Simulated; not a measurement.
# Na started in the widest void in zincblende CdS, 65 atoms, charge +1

Wanted: path and barrier of the jump (PBEsol and HSE06).

Program: an electronic-structure code, PAW, plane waves. These are calculated values, not measurements.

## (1) Starting point

65 atoms (32 Cd, 32 S, 1 Na); a = 11.649 Å, b = 11.649 Å, c = 11.649 Å, α = 90.00°, β = 90.00°, γ = 90.00°. All atoms were shaken off their sites by about 0.02 Å along each axis. Defect site 1: (0.375, 0.375, 0.375).

Steps to follow: (2) PBEsol relaxation at the single k point (¼, ¼, ¼), on 1 × NVIDIA GB300 Max-Q with 8 threads of Arm Neoverse-V2; (3) HSE06 single point at the single k point (¼, ¼, ¼), on 1 × NVIDIA GB300 Max-Q with 8 threads of Arm Neoverse-V2; (4) PBEsol band at the single k point (¼, ¼, ¼), on 1 × NVIDIA GB300 Max-Q with 8 threads of Arm Neoverse-V2; (5) HSE06 single point at the single k point (¼, ¼, ¼), on 1 × NVIDIA GB300 Max-Q with 8 threads of Arm Neoverse-V2.

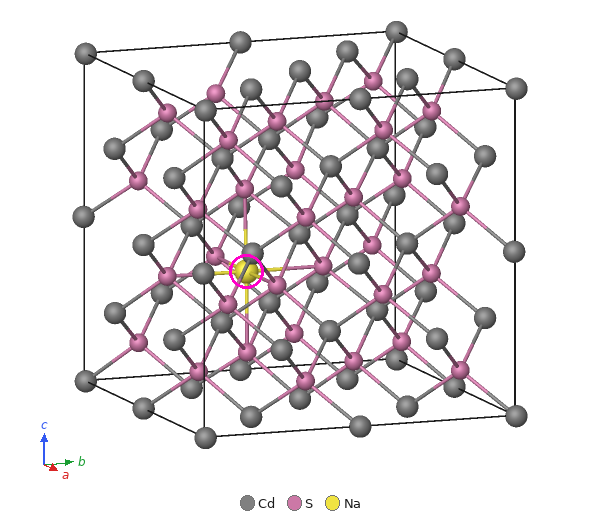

The starting cell, seen slightly off an axis (cadmium grey, sulfur pink, sodium yellow). Rings mark the defect. Atoms on faces are repeated.

## (2) Relaxation of the positions (PBEsol)

in.yaml

```yaml
crystal:
  lattice:
    - [11.648985, 0.000000, 0.000000]
    - [0.000000, 11.648985, 0.000000]
    - [0.000000, 0.000000, 11.648985]
  atoms:
    - { symbol: Cd, position: [0.002825, 0.003394, 0.997799] }
    - { symbol: Cd, position: [0.999740, 0.997415, 0.499838] }
    - { symbol: Cd, position: [0.002341, 0.501226, 0.999464] }
    - { symbol: Cd, position: [0.996928, 0.498861, 0.496434] }
    - { symbol: Cd, position: [0.499018, 0.998189, 0.000904] }
    - { symbol: Cd, position: [0.497525, 0.998451, 0.500021] }
    - { symbol: Cd, position: [0.501852, 0.499931, 0.998092] }
    - { symbol: Cd, position: [0.500957, 0.499036, 0.502623] }
    - { symbol: Cd, position: [0.251542, 0.247929, 0.004255] }
    - { symbol: Cd, position: [0.251868, 0.248133, 0.499745] }
    - { symbol: Cd, position: [0.249816, 0.749727, 0.998125] }
    - { symbol: Cd, position: [0.251044, 0.749776, 0.499785] }
    - { symbol: Cd, position: [0.747448, 0.248257, 0.001741] }
    - { symbol: Cd, position: [0.749524, 0.252325, 0.500706] }
    - { symbol: Cd, position: [0.748224, 0.750619, 0.999710] }
    - { symbol: Cd, position: [0.752860, 0.748079, 0.498566] }
    - { symbol: Cd, position: [0.250519, 0.001932, 0.249074] }
    - { symbol: Cd, position: [0.249534, 0.000764, 0.750652] }
    - { symbol: Cd, position: [0.249277, 0.499659, 0.248458] }
    - { symbol: Cd, position: [0.248151, 0.498839, 0.747296] }
    - { symbol: Cd, position: [0.746988, 0.001334, 0.253487] }
    - { symbol: Cd, position: [0.748432, 0.000838, 0.747695] }
    - { symbol: Cd, position: [0.748858, 0.500679, 0.247153] }
    - { symbol: Cd, position: [0.752504, 0.502665, 0.750894] }
    - { symbol: Cd, position: [0.000961, 0.248778, 0.249996] }
    - { symbol: Cd, position: [0.002064, 0.248027, 0.749854] }
    - { symbol: Cd, position: [0.998903, 0.749770, 0.250171] }
    - { symbol: Cd, position: [0.000408, 0.749130, 0.753773] }
    - { symbol: Cd, position: [0.501109, 0.249100, 0.247575] }
    - { symbol: Cd, position: [0.502259, 0.250843, 0.748983] }
    - { symbol: Cd, position: [0.498589, 0.749691, 0.252093] }
    - { symbol: Cd, position: [0.501624, 0.750687, 0.746701] }
    - { symbol: S, position: [0.124495, 0.126366, 0.128195] }
    - { symbol: S, position: [0.124628, 0.125433, 0.622600] }
    - { symbol: S, position: [0.125772, 0.626488, 0.123258] }
    - { symbol: S, position: [0.128148, 0.629379, 0.622373] }
    - { symbol: S, position: [0.625144, 0.126689, 0.126690] }
    - { symbol: S, position: [0.625545, 0.124036, 0.622590] }
    - { symbol: S, position: [0.623314, 0.626226, 0.125168] }
    - { symbol: S, position: [0.623033, 0.625994, 0.625648] }
    - { symbol: S, position: [0.375611, 0.378788, 0.125853] }
    - { symbol: S, position: [0.375649, 0.370894, 0.625010] }
    - { symbol: S, position: [0.374736, 0.876251, 0.124750] }
    - { symbol: S, position: [0.374706, 0.878573, 0.622909] }
    - { symbol: S, position: [0.873251, 0.374897, 0.124503] }
    - { symbol: S, position: [0.877016, 0.375064, 0.625104] }
    - { symbol: S, position: [0.873091, 0.872819, 0.123911] }
    - { symbol: S, position: [0.874167, 0.873050, 0.624680] }
    - { symbol: S, position: [0.374140, 0.122383, 0.374501] }
    - { symbol: S, position: [0.374831, 0.122785, 0.873730] }
    - { symbol: S, position: [0.374646, 0.623408, 0.372900] }
    - { symbol: S, position: [0.376370, 0.627119, 0.876091] }
    - { symbol: S, position: [0.876234, 0.124197, 0.375352] }
    - { symbol: S, position: [0.875035, 0.126107, 0.876447] }
    - { symbol: S, position: [0.874679, 0.623546, 0.373021] }
    - { symbol: S, position: [0.877657, 0.624483, 0.874700] }
    - { symbol: S, position: [0.125807, 0.372736, 0.375773] }
    - { symbol: S, position: [0.123714, 0.375289, 0.872410] }
    - { symbol: S, position: [0.123187, 0.878375, 0.375476] }
    - { symbol: S, position: [0.126029, 0.880772, 0.876850] }
    - { symbol: S, position: [0.625939, 0.378684, 0.373824] }
    - { symbol: S, position: [0.624128, 0.379268, 0.874012] }
    - { symbol: S, position: [0.624517, 0.875754, 0.376485] }
    - { symbol: S, position: [0.623149, 0.877537, 0.872213] }
    - { symbol: Na, position: [0.376481, 0.376334, 0.372797] }
  symmetry: { detect: false }
kpoints:
  mp_grid: { grid: [1, 1, 1], shift: [0.25, 0.25, 0.25] }
hamiltonian:
  xc: pbesol
total_charge: 1
scf:
  occupations: { method: fermi_dirac, width: 0.01 }
relax:
  f_tol: 0.03
  max_steps: 80
  escape_saddle: false
  adjacent_minimum: "off"
output:
  forces: true
  eigenvalues: true
  populations: true
  charged_corrections: { epsilon: 8.9 }
```

Started as:

```console
> dft run in.yaml --threads 8 --pin off --max-ram 118750MiB --runs-dir r --events-out ev --progress --plain --backend cuda --devices 0,
```

Only the run's report was kept, not its log:

```tsv
item	value
plane waves	31031
k points	1
bands	504
electrons	840
SCF iterations of the last step	6
free energy (eV)	-291731.5011
E at zero smearing (eV)	-291731.5011
Fermi energy (eV)	7.829
largest force (eV/Å)	0.014 on atom 29
monopole term (eV)	0.197
```

Wall time 6.4 s (1 × NVIDIA GB300 Max-Q with 8 threads of Arm Neoverse-V2, shared host); peak host memory 2.1 GiB.

The walk:

```tsv
accepted step	energy change (eV)	largest force component (eV/Å)	SCF cycles
1	0.000	1.260	6
2	-1.098	0.370	5
3	-1.209	0.044	6
4	-1.211	0.013	6
```

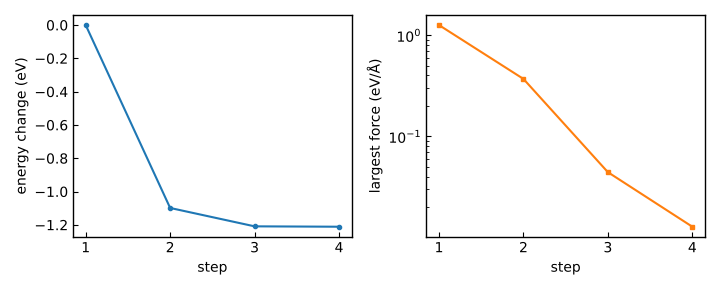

Energy and largest force component along the relaxation.

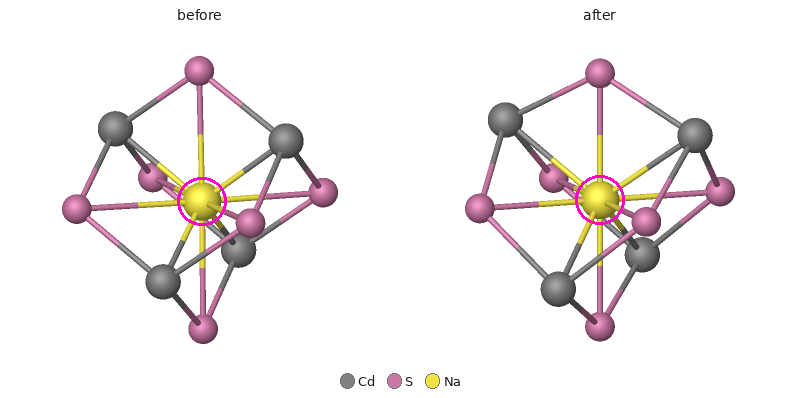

The atoms within about 4 Å of the defect, before and after. The placed atom is ringed.

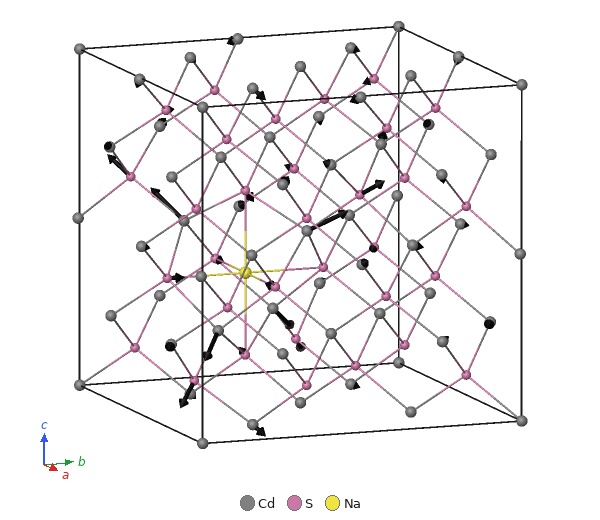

The relaxed cell; black arrows show the larger shifts of the atoms, drawn 6 times longer.

The shell about the placed atom Na65 (Å):

```tsv
atom	before (Å)	after (Å)	own shift (Å)
Cd19	2.521	2.808	0.278
Cd10	2.554	2.808	0.283
Cd29	2.536	2.809	0.259
Cd8	2.536	2.810	0.276
S61	2.906	2.845	0.085
S51	2.878	2.845	0.046
S42	2.939	2.846	0.087
S41	2.877	2.848	0.066
```

Spacing of the frontier levels at the single k point (¼, ¼, ¼): 1.98 eV (6.834 to 8.817 eV).

## (3) HSE06 single point

in.yaml

```yaml
crystal:
  lattice:
    - [11.648985, 0.000000, 0.000000]
    - [0.000000, 11.648985, 0.000000]
    - [0.000000, 0.000000, 11.648985]
  atoms:
    - { symbol: Cd, position: [0.000659, 0.000730, 0.000219] }
    - { symbol: Cd, position: [0.996803, 0.997046, 0.496784] }
    - { symbol: Cd, position: [0.996878, 0.497225, 0.996430] }
    - { symbol: Cd, position: [0.001829, 0.499935, 0.499278] }
    - { symbol: Cd, position: [0.497075, 0.997005, 0.996284] }
    - { symbol: Cd, position: [0.499770, 0.001928, 0.499420] }
    - { symbol: Cd, position: [0.499797, 0.499963, 0.001272] }
    - { symbol: Cd, position: [0.514445, 0.514939, 0.513844] }
    - { symbol: Cd, position: [0.250905, 0.250874, 0.001505] }
    - { symbol: Cd, position: [0.236440, 0.236394, 0.514319] }
    - { symbol: Cd, position: [0.252393, 0.753381, 0.996682] }
    - { symbol: Cd, position: [0.250511, 0.748841, 0.499311] }
    - { symbol: Cd, position: [0.753311, 0.252620, 0.996659] }
    - { symbol: Cd, position: [0.748822, 0.250871, 0.499438] }
    - { symbol: Cd, position: [0.749716, 0.749942, 0.000269] }
    - { symbol: Cd, position: [0.753324, 0.753549, 0.497141] }
    - { symbol: Cd, position: [0.250813, 0.002209, 0.250300] }
    - { symbol: Cd, position: [0.252439, 0.997263, 0.752756] }
    - { symbol: Cd, position: [0.236277, 0.514877, 0.235463] }
    - { symbol: Cd, position: [0.250558, 0.500000, 0.748137] }
    - { symbol: Cd, position: [0.753190, 0.997231, 0.252198] }
    - { symbol: Cd, position: [0.749663, 0.000813, 0.749327] }
    - { symbol: Cd, position: [0.748712, 0.500027, 0.250096] }
    - { symbol: Cd, position: [0.753460, 0.497641, 0.753083] }
    - { symbol: Cd, position: [0.002077, 0.250891, 0.250324] }
    - { symbol: Cd, position: [0.997101, 0.252715, 0.752883] }
    - { symbol: Cd, position: [0.996966, 0.753512, 0.252284] }
    - { symbol: Cd, position: [0.000521, 0.749846, 0.749320] }
    - { symbol: Cd, position: [0.515181, 0.236471, 0.235950] }
    - { symbol: Cd, position: [0.499883, 0.250925, 0.748154] }
    - { symbol: Cd, position: [0.499749, 0.748910, 0.250124] }
    - { symbol: Cd, position: [0.497244, 0.753632, 0.753068] }
    - { symbol: S, position: [0.125351, 0.125629, 0.124840] }
    - { symbol: S, position: [0.115834, 0.116241, 0.632818] }
    - { symbol: S, position: [0.115601, 0.633688, 0.115551] }
    - { symbol: S, position: [0.125332, 0.624853, 0.624122] }
    - { symbol: S, position: [0.633293, 0.115938, 0.115311] }
    - { symbol: S, position: [0.624590, 0.125677, 0.624090] }
    - { symbol: S, position: [0.624479, 0.624804, 0.125011] }
    - { symbol: S, position: [0.634114, 0.634402, 0.634006] }
    - { symbol: S, position: [0.375157, 0.375172, 0.130176] }
    - { symbol: S, position: [0.375037, 0.375346, 0.619012] }
    - { symbol: S, position: [0.374667, 0.875075, 0.126133] }
    - { symbol: S, position: [0.374838, 0.875223, 0.622839] }
    - { symbol: S, position: [0.874764, 0.374936, 0.126275] }
    - { symbol: S, position: [0.875052, 0.375264, 0.622976] }
    - { symbol: S, position: [0.874884, 0.875240, 0.123660] }
    - { symbol: S, position: [0.874958, 0.875265, 0.625422] }
    - { symbol: S, position: [0.375111, 0.130844, 0.374594] }
    - { symbol: S, position: [0.374769, 0.126884, 0.874208] }
    - { symbol: S, position: [0.374760, 0.619751, 0.374409] }
    - { symbol: S, position: [0.374778, 0.623509, 0.874684] }
    - { symbol: S, position: [0.874772, 0.126915, 0.374301] }
    - { symbol: S, position: [0.874947, 0.124243, 0.874464] }
    - { symbol: S, position: [0.874895, 0.623567, 0.374583] }
    - { symbol: S, position: [0.875004, 0.626098, 0.874728] }
    - { symbol: S, position: [0.130584, 0.375315, 0.374594] }
    - { symbol: S, position: [0.126684, 0.375007, 0.874447] }
    - { symbol: S, position: [0.126597, 0.875222, 0.374302] }
    - { symbol: S, position: [0.124001, 0.875183, 0.874433] }
    - { symbol: S, position: [0.619487, 0.375371, 0.374744] }
    - { symbol: S, position: [0.623366, 0.375110, 0.874677] }
    - { symbol: S, position: [0.623260, 0.875167, 0.374556] }
    - { symbol: S, position: [0.625822, 0.875172, 0.874534] }
    - { symbol: Na, position: [0.375242, 0.375491, 0.374665] }
  symmetry: { detect: false }
kpoints:
  mp_grid: { grid: [1, 1, 1], shift: [0.25, 0.25, 0.25] }
hamiltonian:
  xc: hse06
total_charge: 1
scf:
  occupations: { method: fermi_dirac, width: 0.01 }
output:
  forces: true
  eigenvalues: true
  populations: true
  charged_corrections: { epsilon: 8.9 }
  eigenstates: { kpoints: [[0.25, 0.25, 0.25]], e_range: [-6.0, 6.0], localisation: true }
```

Started as:

```console
> dft run in.yaml --threads 8 --pin off --max-ram 118750MiB --runs-dir r --events-out ev --progress --plain --backend cuda --devices 0,
```

Only the run's report was kept, not its log:

```tsv
item	value
plane waves	31031
k points	1
bands	504
electrons	840
SCF iterations	17
outer exchange loops	2
free energy (eV)	-294684.8647
E at zero smearing (eV)	-294684.8647
Fermi energy (eV)	7.833
largest force (eV/Å)	0.081 on atom 57
monopole term (eV)	0.197
```

It took 54 s on 1 × NVIDIA GB300 Max-Q with 8 threads of Arm Neoverse-V2, shared host; peak host memory 5.1 GiB.

Spacing of the frontier levels at the single k point (¼, ¼, ¼): 3.09 eV (6.282 to 9.377 eV).

The states next to the gap (eigenstates.tsv), from the top filled level:

```tsv
level (eV)	spin	filling	atoms sharing it	main element	its share	largest atom
-0.46	both	2.00	34.0	S	0.79	–
-0.46	both	2.00	34.0	S	0.79	–
-0.36	both	2.00	37.0	S	0.81	–
-0.35	both	2.00	36.9	S	0.81	–
-0.31	both	2.00	39.7	S	0.81	–
0.00	both	2.00	44.5	S	0.82	–
0.00	both	2.00	44.5	S	0.82	–
3.09	both	0.00	63.4	Cd	0.53	–
```

The largest force by HSE06 is only 0.08 eV/Å (on S57), so the positions lie close to this level's own in this cell.

(Continued in part 2 of 2.)
